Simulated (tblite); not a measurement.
**C2H4F2O: geometry relaxation**

The run: geometry relaxation of C2H4F2O, SMILES OCC(F)F. Method and program: GFN2-xTB geometry optimisation, gas phase (tblite 0.8.0).

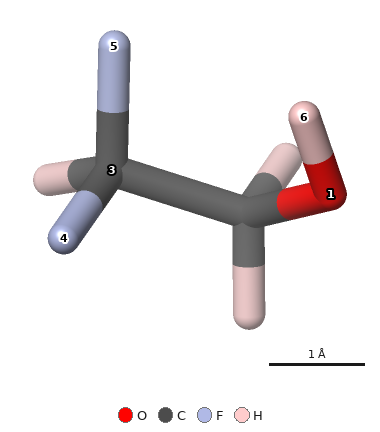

The starting structure (stick view, seen at a tilt; atoms are numbered from 1 in the order of the input).

## The input
```
{"job": {"xc": "GFN2-xTB", "basis": "xTB", "kind": "relax"}, "charge": 0, "multiplicity": 1}
O     -1.314500     0.756500    -0.539600
C     -0.630900    -0.393500    -0.073300
C      0.871900    -0.142400     0.139800
F      1.443400     0.213400    -1.046900
F      1.018900     0.919000     0.980500
H     -0.902200     1.536800    -0.133800
H     -1.085800    -0.681200     0.882700
H     -0.775200    -1.193800    -0.787600
H      1.388000    -1.008900     0.553000
```

The first line tells a small driver script what to run in tblite; the rest is the geometry in Å.

Launched with:
```bash
OMP_NUM_THREADS=1 python <driver script> task.json out
```

## Output
```
step      E/eV     max force
  0    -539.83405    0.938
  1    -539.85670    0.303
  2    -539.86389    0.244
  3    -539.86917    0.192
  4    -539.87072    0.106
  5    -539.87153    0.089
  6    -539.87228    0.091
  7    -539.87302    0.088
  8    -539.87366    0.085
  9    -539.87428    0.071
 10    -539.87499    0.092
 11    -539.87593    0.135
 12    -539.87708    0.131
 13    -539.87814    0.090
 14    -539.87886    0.064
 15    -539.87930    0.051
 16    -539.87960    0.053
 17    -539.87984    0.035
 18    -539.87984    0.035
 19    -539.87993    0.025
 20    -539.88003    0.018
 21    -539.88006    0.017
 22    -539.88017    0.017
 23    -539.88020    0.014
 24    -539.88022    0.015
 25    -539.88024    0.013
 26    -539.88026    0.011
 27    -539.88027    0.009
 28    -539.88028    0.007
 29    -539.88029    0.008
 30    -539.88030    0.008
 31    -539.88031    0.010
 32    -539.88031    0.009
 33    -539.88032    0.011
 34    -539.88034    0.013
 35    -539.88035    0.014
 36    -539.88036    0.010
 37    -539.88037    0.008
 38    -539.88038    0.008
 39    -539.88039    0.010
 40    -539.88040    0.008
 41    -539.88040    0.004
 42    -539.88041    0.004
 43    -539.88041    0.005
 44    -539.88041    0.005
 45    -539.88041    0.005
 46    -539.88042    0.005
 47    -539.88042    0.006
 48    -539.88042    0.007
 49    -539.88043    0.008
 50    -539.88044    0.008
 51    -539.88044    0.007
 52    -539.88045    0.007
 53    -539.88045    0.005
 54    -539.88045    0.004
```

## Trajectory as extended XYZ (Å, eV, eV/Å), 11 of the 12 frames kept, from step=0 to step=54
```
9
Properties=species:S:1:pos:R:3:forces:R:3 step=0 energy=-539.83405
O    -1.3145    0.7565   -0.5396    0.5690  -0.2280   0.0180
C    -0.6309   -0.3935   -0.0733   -0.3160   0.6720   0.3110
C     0.8719   -0.1424    0.1398   -0.6510   0.3950  -0.5480
F     1.4434    0.2134   -1.0469    0.0250  -0.1230   0.5080
F     1.0189    0.9190    0.9805    0.1600  -0.1780  -0.1390
H    -0.9022    1.5368   -0.1338   -0.1850  -0.1710  -0.0920
H    -1.0858   -0.6812    0.8827    0.1840  -0.1870   0.1650
H    -0.7752   -1.1938   -0.7876   -0.0170  -0.0970  -0.2750
H     1.3880   -1.0089    0.5530    0.2300  -0.0820   0.0520
9
Properties=species:S:1:pos:R:3:forces:R:3 step=4 energy=-539.87072
O    -1.2938    0.7527   -0.5555   -0.0060   0.0200  -0.0870
C    -0.6470   -0.3819   -0.0650    0.0470  -0.0230   0.0030
C     0.8484   -0.1404    0.1302    0.0900   0.0150   0.0530
F     1.4485    0.2096   -1.0273    0.0020  -0.0100  -0.0510
F     1.0295    0.9124    0.9731   -0.0050   0.0200   0.0290
H    -0.9131    1.5344   -0.1342   -0.0780   0.0170   0.0230
H    -1.0720   -0.6953    0.9003    0.0380  -0.0120   0.0310
H    -0.7769   -1.1849   -0.7948   -0.0580   0.0270  -0.0120
H     1.3900   -1.0005    0.5482   -0.0290  -0.0520   0.0100
9
Properties=species:S:1:pos:R:3:forces:R:3 step=9 energy=-539.87428
O    -1.2843    0.7505   -0.5721   -0.0290   0.0160   0.0020
C    -0.6408   -0.3791   -0.0650   -0.0070  -0.0130  -0.0210
C     0.8565   -0.1397    0.1326   -0.0210  -0.0390  -0.0100
F     1.4520    0.2053   -1.0292    0.0450  -0.0030   0.0290
F     1.0340    0.9134    0.9776    0.0270  -0.0550  -0.0360
H    -0.9418    1.5372   -0.1284   -0.0500   0.0110   0.0370
H    -1.0582   -0.6945    0.9049   -0.0090   0.0610  -0.0190
H    -0.7892   -1.1772   -0.7963    0.0400  -0.0230   0.0260
H     1.3854   -1.0099    0.5507    0.0050   0.0430  -0.0070
9
Properties=species:S:1:pos:R:3:forces:R:3 step=14 energy=-539.87886
O    -1.2805    0.7533   -0.5946    0.0100  -0.0150  -0.0190
C    -0.6349   -0.3701   -0.0750   -0.0190   0.0360   0.0190
C     0.8654   -0.1481    0.1259    0.0130   0.0490  -0.0080
F     1.4805    0.1943   -1.0250    0.0200  -0.0290  -0.0230
F     1.0524    0.8970    0.9759    0.0050   0.0560   0.0310
H    -1.0160    1.5407   -0.1005    0.0060  -0.0490   0.0230
H    -1.0456   -0.6614    0.9031   -0.0520  -0.0050   0.0170
H    -0.7907   -1.1811   -0.7891    0.0230   0.0040  -0.0020
H     1.3829   -1.0186    0.5540   -0.0060  -0.0460  -0.0380
9
Properties=species:S:1:pos:R:3:forces:R:3 step=19 energy=-539.87993
O    -1.2800    0.7534   -0.5997    0.0200  -0.0150   0.0020
C    -0.6354   -0.3672   -0.0746    0.0180  -0.0010   0.0080
C     0.8676   -0.1455    0.1256   -0.0100   0.0000   0.0080
F     1.4867    0.1899   -1.0260   -0.0210  -0.0020   0.0110
F     1.0564    0.8994    0.9770    0.0150   0.0050  -0.0160
H    -1.0254    1.5358   -0.0933   -0.0060  -0.0060   0.0090
H    -1.0507   -0.6562    0.9038   -0.0100   0.0040  -0.0210
H    -0.7864   -1.1811   -0.7872    0.0120   0.0110   0.0080
H     1.3809   -1.0223    0.5491   -0.0180   0.0040  -0.0090
9
Properties=species:S:1:pos:R:3:forces:R:3 step=29 energy=-539.88029
O    -1.2756    0.7539   -0.6019   -0.0010  -0.0020  -0.0030
C    -0.6344   -0.3664   -0.0734    0.0000   0.0010   0.0000
C     0.8671   -0.1450    0.1274    0.0060   0.0010   0.0020
F     1.4810    0.1868   -1.0277    0.0040  -0.0030  -0.0020
F     1.0628    0.9014    0.9744   -0.0010   0.0080  -0.0010
H    -1.0302    1.5340   -0.0877   -0.0050   0.0020   0.0040
H    -1.0571   -0.6561    0.9008    0.0010  -0.0010   0.0020
H    -0.7789   -1.1802   -0.7870   -0.0050   0.0020  -0.0040
H     1.3789   -1.0223    0.5500    0.0010  -0.0080   0.0020
9
Properties=species:S:1:pos:R:3:forces:R:3 step=34 energy=-539.88034
O    -1.2751    0.7545   -0.6025    0.0050   0.0040   0.0040
C    -0.6339   -0.3658   -0.0737    0.0020  -0.0020  -0.0010
C     0.8685   -0.1455    0.1280   -0.0080  -0.0010  -0.0050
F     1.4826    0.1829   -1.0283    0.0040  -0.0010   0.0060
F     1.0641    0.9031    0.9725    0.0020  -0.0050  -0.0070
H    -1.0360    1.5341   -0.0844   -0.0020  -0.0050   0.0010
H    -1.0578   -0.6560    0.8999    0.0060  -0.0010  -0.0020
H    -0.7790   -1.1784   -0.7888    0.0010   0.0010   0.0030
H     1.3800   -1.0229    0.5520   -0.0100   0.0090   0.0010
9
Properties=species:S:1:pos:R:3:forces:R:3 step=39 energy=-539.88039
O    -1.2739    0.7556   -0.6027   -0.0090  -0.0020  -0.0030
C    -0.6331   -0.3651   -0.0748   -0.0030   0.0030  -0.0030
C     0.8688   -0.1456    0.1272    0.0060   0.0020   0.0010
F     1.4862    0.1781   -1.0283    0.0010  -0.0020  -0.0060
F     1.0656    0.9047    0.9688   -0.0030   0.0070   0.0030
H    -1.0426    1.5334   -0.0789    0.0050   0.0030   0.0060
H    -1.0563   -0.6564    0.8987    0.0000   0.0010   0.0010
H    -0.7789   -1.1768   -0.7903    0.0030  -0.0050  -0.0030
H     1.3777   -1.0220    0.5553    0.0000  -0.0080   0.0030
9
Properties=species:S:1:pos:R:3:forces:R:3 step=44 energy=-539.88041
O    -1.2749    0.7562   -0.6022    0.0020   0.0010   0.0050
C    -0.6331   -0.3646   -0.0757    0.0020  -0.0020   0.0010
C     0.8692   -0.1454    0.1269   -0.0030   0.0000  -0.0010
F     1.4878    0.1759   -1.0287   -0.0010  -0.0020   0.0010
F     1.0656    0.9062    0.9673    0.0000  -0.0010  -0.0030
H    -1.0438    1.5330   -0.0764    0.0010  -0.0020  -0.0020
H    -1.0556   -0.6564    0.8981   -0.0010  -0.0020  -0.0020
H    -0.7782   -1.1767   -0.7913    0.0000   0.0030   0.0000
H     1.3765   -1.0223    0.5568   -0.0010   0.0050   0.0000
9
Properties=species:S:1:pos:R:3:forces:R:3 step=49 energy=-539.88043
O    -1.2756    0.7566   -0.6001   -0.0020   0.0000  -0.0060
C    -0.6329   -0.3647   -0.0759   -0.0040   0.0030  -0.0020
C     0.8690   -0.1452    0.1267    0.0030   0.0000   0.0020
F     1.4891    0.1723   -1.0291   -0.0030   0.0010  -0.0030
F     1.0653    0.9084    0.9643    0.0010   0.0040   0.0010
H    -1.0439    1.5328   -0.0740    0.0030   0.0050   0.0030
H    -1.0558   -0.6582    0.8970    0.0020  -0.0060   0.0010
H    -0.7771   -1.1750   -0.7934   -0.0030  -0.0030  -0.0020
H     1.3754   -1.0210    0.5591    0.0040  -0.0040   0.0050
9
Properties=species:S:1:pos:R:3:forces:R:3 step=54 energy=-539.88045
O    -1.2766    0.7577   -0.5971    0.0030   0.0010   0.0020
C    -0.6332   -0.3650   -0.0764    0.0020  -0.0020   0.0000
C     0.8688   -0.1450    0.1270   -0.0020  -0.0010   0.0000
F     1.4894    0.1680   -1.0299   -0.0010   0.0000   0.0020
F     1.0645    0.9122    0.9604   -0.0010  -0.0010  -0.0020
H    -1.0416    1.5334   -0.0715    0.0000  -0.0020   0.0000
H    -1.0559   -0.6630    0.8954    0.0000   0.0020  -0.0010
H    -0.7768   -1.1733   -0.7966   -0.0010   0.0000   0.0000
H     1.3750   -1.0191    0.5635    0.0000   0.0020   0.0000
```

## Results in brief

| quantity | value |
| --- | --- |
| outcome | converged |
| total energy | −539.8805 eV |
| hardware | 1 CPU thread, shared host |
| peak memory | 0.18 GiB |

Timing: the GFN2-xTB geometry optimisation behind this (9 atoms in its input) took 0.18 s on one thread of Arm Neoverse V1. The machine was shared, so the time is rough.
